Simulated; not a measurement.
Input

```
crystal:
  periodic: [false, false, false]
  atoms:
    - { symbol: Ga, position_ang: [0.0, 0.0, 0.0] }
    - { symbol: O, position_ang: [0.0, 0.0, 2.14] }
    - { symbol: H, position_ang: [-0.9095, -0.2814, 2.4771] }
    - { symbol: Cl, position_ang: [1.9398, 0.0, -1.12] }
    - { symbol: Cl, position_ang: [-1.9398, 0.0, -1.12] }
    - { symbol: H, position_ang: [0.3988, 1.7292, 0.5897] }
    - { symbol: H, position_ang: [0.3085, 1.3378, 1.5381] }
basis:
  gaussian: { orbitals: def2-SVP }
hamiltonian:
  xc: pbe
  dispersion: d4
relax:
  f_tol: 0.15
  max_steps: 25
  restrain:
    - { distance: [0, 5], at: 2.77, k: 30.0 }
    - { distance: [6, 1], at: 2.21, k: 30.0 }
    - { distance: [0, 1], at: 1.79, k: 30.0 }
    - { distance: [6, 5], at: 0.66, k: 30.0 }
output:
  orbitals: {}
```

Run with:

```sh
dft run input.yaml --threads 2 --pin off --max-ram 3072MiB --backend cpu --events-out ev --progress --plain --runs-dir out
```

The fields are those of the run's last geometry, not of the input's.

Not at a stationary point (largest force 1.9 eV/Å).

Computed with an electronic-structure code, RKS PBE-D4/def2-SVP.

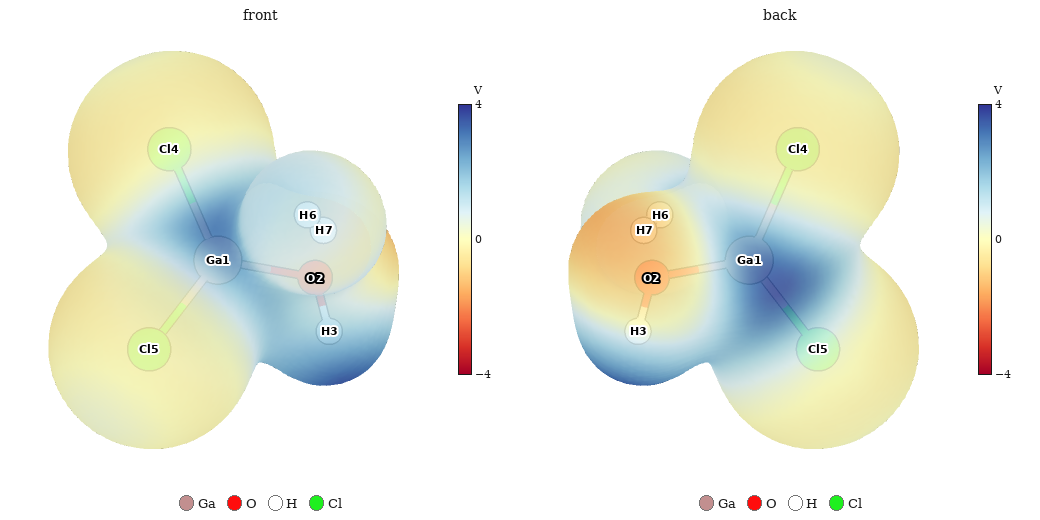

Cl$_{2}$GaHO···H$_{2}$. The molecular electrostatic potential painted on the density surface at 0.004 e/bohr³, seen from the front and from behind; the colour scale runs from red (negative) to blue (positive).

**Describe the electrostatic potential map.**

The most negative region (about −1.4 V, or −32 kcal/mol for a unit charge) lies over O2, the most positive (about +3.5 V, or +81 kcal/mol for a unit charge) over Ga1 and H3. Cl4 shows a σ-hole: about +0.3 V at the tip opposite its bond, against about −0.3 V, or −7 kcal/mol for a unit charge on its flanks. Cl5 shows a σ-hole: about +0.3 V, or +7 kcal/mol for a unit charge at the tip opposite its bond, against about −0.2 V on its flanks. O2 is a likely acceptor of a hydrogen bond.

Cost: the PBE-D4/def2-SVP relaxation behind this (7 atoms in its input) took 15 s (wall time) on 2 threads of Arm Neoverse V1, with a peak memory of 0.14 GiB. The host was shared with other jobs. The program was a development build.
